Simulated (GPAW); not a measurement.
**MoS2 (2H monolayer): G0W0 on several meshes in GPAW**

Wanted: mesh dependence and cost of G0W0 for MoS2 (2H monolayer).

Calculated with GPAW 26.7.0; PBE and many-body steps on it, plane waves.

**1. Starting point**

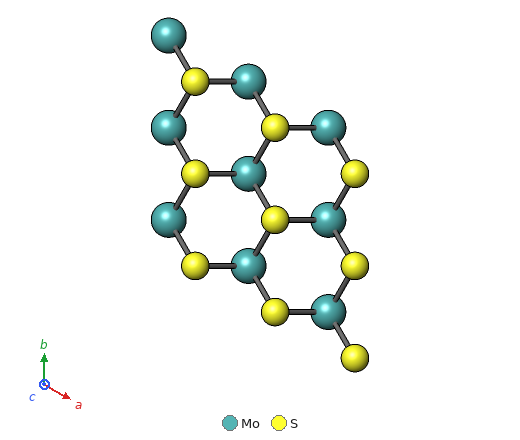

Start, viewed from above; molybdenum teal, sulfur yellow. 3×3×1 cells are drawn.

The cell holds 3 atoms: 1 Mo and 2 S. Cell: a = 3.183 Å, b = 3.183 Å, c = 14.400 Å, α = 90.0°, β = 90.0°, γ = 120.0°. Vacuum lies along c.

Structure file:

```cif
data_structure
_symmetry_space_group_name_H-M 'P 1'
_symmetry_Int_Tables_number 1
_cell_length_a 3.1826
_cell_length_b 3.1826
_cell_length_c 14.4000
_cell_angle_alpha 90.000
_cell_angle_beta 90.000
_cell_angle_gamma 120.000
_cell_volume 126.31
loop_
_atom_site_label
_atom_site_type_symbol
_atom_site_fract_x
_atom_site_fract_y
_atom_site_fract_z
_atom_site_occupancy
Mo1 Mo 0.33333 0.66667 0.50000 1
S2 S 0.66667 0.33333 0.60857 1
S3 S 0.66667 0.33333 0.39143 1
```

The structure was relaxed with PBE. The runs that relaxed it are not among those shown.

**2. Empty states on the mesh, 12×12×1 mesh, 296 bands**

This step: GPAW 26.7.0; DFT, PBE, plane waves, PAW.

The sums over transitions need many empty states on a uniform mesh; this step solves for them.

run.py

```python
import json
import numpy as np
from gpaw.mpi import world
from gpaw import GPAW

calc = GPAW('gs.gpw').fixed_density(kpts={'size': (12, 12, 1), 'gamma': True},
    parallel={'domain': 1, 'band': 1},
    txt='nscf.txt')
calc.diagonalize_full_hamiltonian(nbands=296)
calc.write('full.gpw', mode='all')
res = {}
kpts = calc.get_ibz_k_points()
res['kpts'] = kpts
res['eigenvalues'] = [calc.get_eigenvalues(kpt=k) for k in range(len(kpts))]
res['n_electrons'] = calc.get_number_of_electrons()

if world.rank == 0:
    with open('result.json', 'w') as f:
        json.dump(res, f, default=lambda x: x.tolist())
```

Launch:

```
$ mpirun -n 16 gpaw python run.py
```

Numbers of over 12 decimals in the logs are rounded to 6 here.

The program printed:

```text
Diagonalizing LCAO Hamiltonian
Converting LCAO to pw mode
convergence criteria:
- Maximum integral of absolute [eigenst]ate change: 4e-08 eV^2 / valence electron
maximum number of iterations: 100

SCF iterations
|iter     |     time |      energy | eigst |  dens |
|iter:   1|  |             | +0.59 |       |
|iter:   2|  |             | -0.81 |       |
|iter:   3|  |             | -1.89 |       |
[...]
|iter:   9|  |             | -6.10 |       |
|iter:  10|  |             | -6.82 |       |
|iter:  11|  |             | -7.43c|       |
SCF steps: 11
  __  _  _
 | _ |_)|_||  |
 |__||  | ||/\| - 26.7.0

Input parameters:
  mode=PW(ecut=450.000000),
  convergence={'density': 1e-06, 'bands': -3},
  gpts=array([16, 16, 72]),
  kpts=MonkhorstPack(size=(12, 12, 1), gamma=True),
  maxiter=100,
  nbands=20,
  occupations=Occupations(name='fermi-dirac', width=0.001, fixmagmom=False),
  parallel={'domain': 1, 'band': 1},
  xc=XC(name='PBE')
Matrix size: 2797x2797
# Writing to full.gpw (mode='all')
  [... matrices ...]

timing:  # [seconds]
  Total: 49.945  # ━━━━━━━━━━━━━━━━━━━━━━━━━━━━━━━━━━━━━━━━━━━━━━━━━━━━━━━━━━
```

Wall time 54 s (16 MPI ranks of Arm Neoverse V2, shared host); peak memory 10 GiB; 14 min of CPU time.

Numbers from this step:

| Quantity | Value |
| --- | --- |
| gap | 1.655 eV |
| k of the valence top | 0, 0, 0 |
| k of the conduction bottom | 0.3333, 0.3333, 0 |
| least direct gap | 1.666 eV |
| k points computed | 19 |
| lowest point of the top converged band, above the valence top | 94.5214 eV |

On this mesh the gap is 1.655 eV.

**3. 12×12×1**

Now the one-shot GW correction: screening in the RPA, then the self-energy of the levels asked for.

This step: G0W0 on PBE, plane waves, PAW.

run.py

```python
import json
import numpy as np
from gpaw.mpi import world
from gpaw.response.g0w0 import G0W0

gw = G0W0('full.gpw',
    filename='gw',
    kpts=[0, 9],
    bands=(11, 15),
    ecut=60,
    nbands=133,
    truncation='2D',
    integrate_gamma='sphere',
    q0_correction=True,
    frequencies={'type': 'nonlinear', 'domega0': 0.15, 'omega2': 15.0},
    eta=0.1,
    nblocksmax=True)
gw.calculate()
res = {mode: {k: v for k, v in r.items() if k != 'sigma_eskwn'}
       for mode, r in gw.all_results.items()}

if world.rank == 0:
    with open('result.json', 'w') as f:
        json.dump(res, f, default=lambda x: x.tolist())
```

Launch:

```
$ mpirun -n 16 gpaw python run.py
```

The program printed:

```text
Using integrator: PointIntegrator
NonLinearFrequencyDescriptor(from 0.000 to 118.739 eV, 186 points)
Nonperiodic BCs:  [False False  True]
Using integrator: PointIntegrator
NonLinearFrequencyDescriptor(from 0.000 to 118.739 eV, 186 points)
Nonperiodic BCs:  [False False  True]
Applying analytical 2D correction to W:
    Evaluating Gamma point contribution to W on a 15x15x1 grid
  ___  _ _ _
 |   || | | |
 | | || | | |
 |__ ||_____|
 |___|

BZ k-points: Symmetries present (total): 12

  [... matrices ...]
144 k-points: 12 x 12 x 1 Monkhorst-Pack grid + [1/24,1/24,0.000000]
19 k-points in the irreducible part of the Brillouin zone
       k-points in crystal coordinates                weights
   0:    -0.00000000   -0.00000000    0.00000000          1/144
   1:     0.08333333   -0.00000000    0.00000000          6/144
   2:     0.16666667   -0.08333333    0.00000000          6/144
   3:     0.16666667   -0.00000000    0.00000000          6/144
   4:     0.25000000   -0.08333333    0.00000000         12/144
   5:     0.25000000   -0.00000000    0.00000000          6/144
   6:     0.33333333   -0.16666667    0.00000000          6/144
   7:     0.33333333   -0.08333333    0.00000000         12/144
   8:     0.33333333   -0.00000000    0.00000000          6/144
   9:     0.33333333    0.33333333    0.00000000          2/144
          ...
  18:     0.50000000    0.50000000    0.00000000          3/144

Distributing spins, k-points and bands (1 x 2 x 4) over 2 processes
Number of blocks: 8

Quasi particle states:
k-points (IBZ indices): [0, 9]
Band range: (11, 15)
  [... matrices ...]
Computational parameters:
Plane wave cut-off: 60 eV
Number of bands: 133
Coulomb cutoff: 2D
Broadening: 0.1 eV

fxc modes: GW
Kernel: RPA
Using full-frequency real axis integration
Summing all q:

Calculating screened Coulomb potential
2D Coulomb truncation
NonLinearFrequencyDescriptor(from 0.000 to 118.739 eV, 186 points)
Removing empty qpoint cache files...

Calculating chi0 body with:
    Ground state adapter containing:
    Number of spins: 1
    Number of kpoints: 144
    Number of irreducible kpoints: 19
    Number of completely occupied states: 13
    Number of partially occupied states: 13
    Occupied states memory: 3.65625 M / cpu

    Linear response parametrization:
    q_c: [-2.0816681711721685e-17, -2.0816681711721685e-17, 0.0]
    Number of frequency points: 186
    Planewave cutoff: 60.0
    Number of bands: 133
    Number of planewaves: 115
    Broadening (eta): 0.1
    comm.size: 16
    kncomm.size: 2
    blockcomm.size: 8

    Memory estimate of potentially large arrays:
        chi0_wGG: 4.691792 M / cpu
Integrating chi0 body.

Symmetries of q_c:
    Direct symmetries (Uq -> q): 12
    Indirect symmetries (TUq -> q): 12
In total 24 allowed symmetries.

  [... matrices ...]
19 groups of equivalent kpoints. 86.805556% reduction.

Integral kind: spectral function
Integrating chi0 head and wings.

Symmetries of q_c:
    Direct symmetries (Uq -> q): 12
    Indirect symmetries (TUq -> q): 12
In total 24 allowed symmetries.

  [... matrices ...]
19 groups of equivalent kpoints. 86.805556% reduction.

Integral kind: spectral function wings

Calculating chi0 body with:
    Ground state adapter containing:
    Number of spins: 1
    Number of kpoints: 144
    Number of irreducible kpoints: 19
    Number of completely occupied states: 13
    Number of partially occupied states: 13
[... the further q-points ...]

Results:
f:      Occupation numbers
eps:     KS-eigenvalues [eV]
vxc:     KS vxc [eV]
exx:     Exact exchange [eV]
sigma:   Self-energies [eV]
dsigma:  Self-energy derivatives
Z:       Renormalization factors
qp:      QP-energies [eV]

k-point 0 (0): (-0.000, -0.000, 0.000)                GW
band       f     eps     vxc     exx   sigma  dsigma       Z      qp
                                                                   GW
  11   1.000  -1.715 -18.574 -20.161   1.851  -0.378   0.725  -1.523
  12   1.000  -0.245 -17.711 -18.645   1.207  -0.376   0.727  -0.046
  13   0.000   2.515 -18.499 -13.738  -3.186  -0.371   0.729   3.663
  14   0.000   2.515 -18.499 -13.738  -3.186  -0.371   0.729   3.663

k-point 1 (9): (0.333, 0.333, 0.000)                GW
band       f     eps     vxc     exx   sigma  dsigma       Z      qp
                                                                   GW
  11   1.000  -2.366 -16.842 -19.843   2.832  -0.449   0.690  -2.483
  12   1.000  -0.256 -18.930 -19.220   0.804  -0.370   0.730   0.120
  13   0.000   1.410 -20.597 -16.286  -2.523  -0.371   0.730   2.714
  14   0.000   2.809 -17.958 -12.765  -3.534  -0.367   0.731   4.022
```

Elapsed: 1.8 min, on 16 MPI ranks; peak memory 5 GiB.

This step gave:

```yaml
g0w0_gap_on_the_points_computed: 2.594 eV
least_direct_g0w0_gap_on_the_computed_points: 2.594 eV
z_at_the_valence_top: 0.7301
z_at_the_conduction_bottom: 0.7295
starting_gap_on_the_mesh: 1.655 eV
k_of_the_valence_top: 0.3333, 0.3333, 0
k_of_the_conduction_bottom: 0.3333, 0.3333, 0
```

The gap on the mesh goes from 1.65 eV to 2.59 eV, a correction of +0.94 eV.

**4. Empty states on the mesh, 9×9×1 mesh, 143 bands**

This step: DFT, PBE, plane waves, PAW.

run.py

```python
import json
import numpy as np
from gpaw.mpi import world
from gpaw import GPAW

calc = GPAW('gs.gpw').fixed_density(kpts={'size': (9, 9, 1), 'gamma': True},
    nbands=166,
    convergence={'bands': 143},
    txt='nscf.txt')
calc.write('full.gpw', mode='all')
res = {}
kpts = calc.get_ibz_k_points()
res['kpts'] = kpts
res['eigenvalues'] = [calc.get_eigenvalues(kpt=k) for k in range(len(kpts))]
res['n_electrons'] = calc.get_number_of_electrons()

if world.rank == 0:
    with open('result.json', 'w') as f:
        json.dump(res, f, default=lambda x: x.tolist())
```

Launch:

```
$ mpirun -n 16 gpaw python run.py
```

The program printed:

```text
Diagonalizing LCAO Hamiltonian
Converting LCAO to pw mode
convergence criteria:
- Maximum integral of absolute [eigenst]ate change: 4e-08 eV^2 / valence electron
maximum number of iterations: 100

SCF iterations
|iter     |     time |      energy | eigst |  dens |
|iter:   1|  |             | +4.17 |       |
|iter:   2|  |             | +2.98 |       |
|iter:   3|  |             | +1.86 |       |
[...]
|iter:  13|  |             | -6.83 |       |
|iter:  14|  |             | -7.36 |       |
|iter:  15|  |             | -7.75c|       |
SCF steps: 15
  __  _  _
 | _ |_)|_||  |
 |__||  | ||/\| - 26.7.0

Input parameters:
  mode=PW(ecut=450.000000),
  convergence={'bands': 143},
  gpts=array([16, 16, 72]),
  kpts=MonkhorstPack(size=(9, 9, 1), gamma=True),
  maxiter=100,
  nbands=166,
  occupations=Occupations(name='fermi-dirac', width=0.001, fixmagmom=False),
  parallel={},
  xc=XC(name='PBE')
# Writing to full.gpw (mode='all')
  [... matrices ...]

timing:  # [seconds]
  Total: 0.136  # ━━━━━━━━━━━━━━━━━━━━━━━━━━━━━━━━━━━━━━━━━━━━━━━━━━━━━━━━━━━
```

Wall time 17 s (16 MPI ranks); peak memory 2.5 GiB.

This step gave:

```yaml
gap: 1.655 eV
k_of_the_valence_top: 0, 0, 0
k_of_the_conduction_bottom: 0.3333, 0.3333, 0
least_direct_gap: 1.666 eV
k_points_computed: 12
lowest_point_of_the_top_converged_band_above_the_valence_top: 55.5196 eV
```

On this mesh the gap is 1.655 eV.

**5. 9×9×1**

This step: G0W0 on PBE, plane waves, PAW.

run.py

```python
import json
import numpy as np
from gpaw.mpi import world
from gpaw.response.g0w0 import G0W0

gw = G0W0('full.gpw',
    filename='gw',
    kpts=[0, 6],
    bands=(11, 15),
    ecut=60,
    nbands=133,
    truncation='2D',
    integrate_gamma='sphere',
    q0_correction=True,
    frequencies={'type': 'nonlinear', 'domega0': 0.15, 'omega2': 15.0},
    eta=0.1,
    nblocksmax=True)
gw.calculate()
res = {mode: {k: v for k, v in r.items() if k != 'sigma_eskwn'}
       for mode, r in gw.all_results.items()}

if world.rank == 0:
    with open('result.json', 'w') as f:
        json.dump(res, f, default=lambda x: x.tolist())
```

Launch:

```
$ mpirun -n 16 gpaw python run.py
```

The program printed:

```text
Using integrator: PointIntegrator
NonLinearFrequencyDescriptor(from 0.000 to 118.739 eV, 186 points)
Nonperiodic BCs:  [False False  True]
Using integrator: PointIntegrator
NonLinearFrequencyDescriptor(from 0.000 to 118.739 eV, 186 points)
Nonperiodic BCs:  [False False  True]
Applying analytical 2D correction to W:
    Evaluating Gamma point contribution to W on a 19x19x1 grid
  ___  _ _ _
 |   || | | |
 | | || | | |
 |__ ||_____|
 |___|

BZ k-points: Symmetries present (total): 12

  [... matrices ...]
81 k-points: 9 x 9 x 1 Monkhorst-Pack grid
12 k-points in the irreducible part of the Brillouin zone
       k-points in crystal coordinates                weights
   0:     0.00000000    0.00000000    0.00000000          1/81
   1:     0.11111111    0.00000000    0.00000000          6/81
   2:     0.22222222   -0.11111111    0.00000000          6/81
[...]
9:     0.44444444    0.00000000    0.00000000          6/81
          ...
  11:     0.44444444    0.44444444    0.00000000          6/81

Distributing spins, k-points and bands (1 x 2 x 4) over 2 processes
Number of blocks: 8

Quasi particle states:
k-points (IBZ indices): [0, 6]
Band range: (11, 15)
  [... matrices ...]
Computational parameters:
Plane wave cut-off: 60 eV
Number of bands: 133
Coulomb cutoff: 2D
Broadening: 0.1 eV

fxc modes: GW
Kernel: RPA
Using full-frequency real axis integration
Summing all q:

Calculating screened Coulomb potential
2D Coulomb truncation
NonLinearFrequencyDescriptor(from 0.000 to 118.739 eV, 186 points)
Removing empty qpoint cache files...

Calculating chi0 body with:
    Ground state adapter containing:
    Number of spins: 1
    Number of kpoints: 81
    Number of irreducible kpoints: 12
    Number of completely occupied states: 13
[...]
q_c: [0.0, 0.0, 0.0]
    Number of frequency points: 186
    Planewave cutoff: 60.0
    Number of bands: 133
    Number of planewaves: 115
    Broadening (eta): 0.1
    comm.size: 16
    kncomm.size: 2
    blockcomm.size: 8

    Memory estimate of potentially large arrays:
        chi0_wGG: 4.691792 M / cpu
Integrating chi0 body.

Symmetries of q_c:
    Direct symmetries (Uq -> q): 12
    Indirect symmetries (TUq -> q): 12
In total 24 allowed symmetries.

  [... matrices ...]
12 groups of equivalent kpoints. 85.185185% reduction.

Integral kind: spectral function
Integrating chi0 head and wings.

Symmetries of q_c:
    Direct symmetries (Uq -> q): 12
    Indirect symmetries (TUq -> q): 12
In total 24 allowed symmetries.

  [... matrices ...]
12 groups of equivalent kpoints. 85.185185% reduction.

Integral kind: spectral function wings

Calculating chi0 body with:
    Ground state adapter containing:
    Number of spins: 1
    Number of kpoints: 81
    Number of irreducible kpoints: 12
    Number of completely occupied states: 13
    Number of partially occupied states: 13
    Occupied states memory: 3.65625 M / cpu

[... the further q-points ...]

Results:
f:      Occupation numbers
eps:     KS-eigenvalues [eV]
vxc:     KS vxc [eV]
exx:     Exact exchange [eV]
sigma:   Self-energies [eV]
dsigma:  Self-energy derivatives
Z:       Renormalization factors
qp:      QP-energies [eV]

k-point 0 (0): (0.000, 0.000, 0.000)                GW
band       f     eps     vxc     exx   sigma  dsigma       Z      qp
                                                                   GW
  11   1.000  -1.715 -18.574 -20.160   1.820  -0.377   0.726  -1.545
  12   1.000  -0.245 -17.711 -18.646   1.178  -0.373   0.728  -0.068
  13   0.000   2.515 -18.499 -13.739  -3.154  -0.377   0.726   3.681
[...]
k-point 1 (6): (0.333, 0.333, 0.000)                GW
band       f     eps     vxc     exx   sigma  dsigma       Z      qp
                                                                   GW
[...]
13   0.000   1.410 -20.597 -16.278  -2.510  -0.373   0.728   2.728
  14   0.000   2.809 -17.958 -12.765  -3.503  -0.365   0.733   4.047
```

Elapsed: 47 s, on 16 MPI ranks; peak memory 5.2 GiB.

This step gave:

| Quantity | Value |
| --- | --- |
| G0W0 gap on the points computed | 2.627 eV |
| least direct G0W0 gap on the computed points | 2.627 eV |
| Z at the valence top | 0.7304 |
| Z at the conduction bottom | 0.7285 |
| starting gap on the mesh | 1.655 eV |
| k of the valence top | 0.3333, 0.3333, 0 |
| k of the conduction bottom | 0.3333, 0.3333, 0 |

Against G0W0 in GPAW (12×12×1 mesh, 133 bands, screening to 60 eV, full frequency, Hilbert transform), the gap moves by +0.033 eV.

**6. Side by side**

Times are wall times on 16 MPI ranks of Arm Neoverse V2, shared host, good to a factor of about two.

| run | mesh | bands | screening cutoff (eV) | DFT gap (eV) | gap on the mesh (eV) | direct (eV) | time |
| --- | --- | --- | --- | --- | --- | --- | --- |
| 12×12×1 | 12×12×1 | 133 | 60 | 1.655 | 2.594 | 2.594 | 1.8 min |
| 9×9×1 | 9×9×1 | 133 | 60 | 1.655 | 2.627 | 2.627 | 47 s |

**7. Outcome**

```json
{
  "12×12×1": "2.594 eV",
  "9×9×1": "2.627 eV",
  "known limits": "not at the basis limit; no spin-orbit coupling"
}
```

What this shows: 9×9×1: +0.033 eV against 12×12×1. Bands and cutoff are finite, so the gap is not at the basis limit. The miss can reach some tenths of an eV and take either sign; the mesh is an error of its own. These stock PAW sets were not made for GW. In the G0W0 runs levels were corrected at 2 k points alone, so a gap called «on the mesh» is the least over those, and an edge elsewhere would be missed. The many-body steps are scalar-relativistic: spin-orbit coupling is not in them.

[Paths, hosts, dates, memory and timing lines, banners, echoed tables and standing remarks are left out of the program output.]

[Logs are printed without paths, hosts, clocks, repeated set-up lines and the standing remarks that a program may print on its own settings, such as how far it seeks lower states.]

[Runs of the session that timed out or met a known fault of the program may be left out.]

[Hosts, paths, dates, database ids (printed as entryN), source tags and the programs' standing remarks are cut or masked in the printed files.]
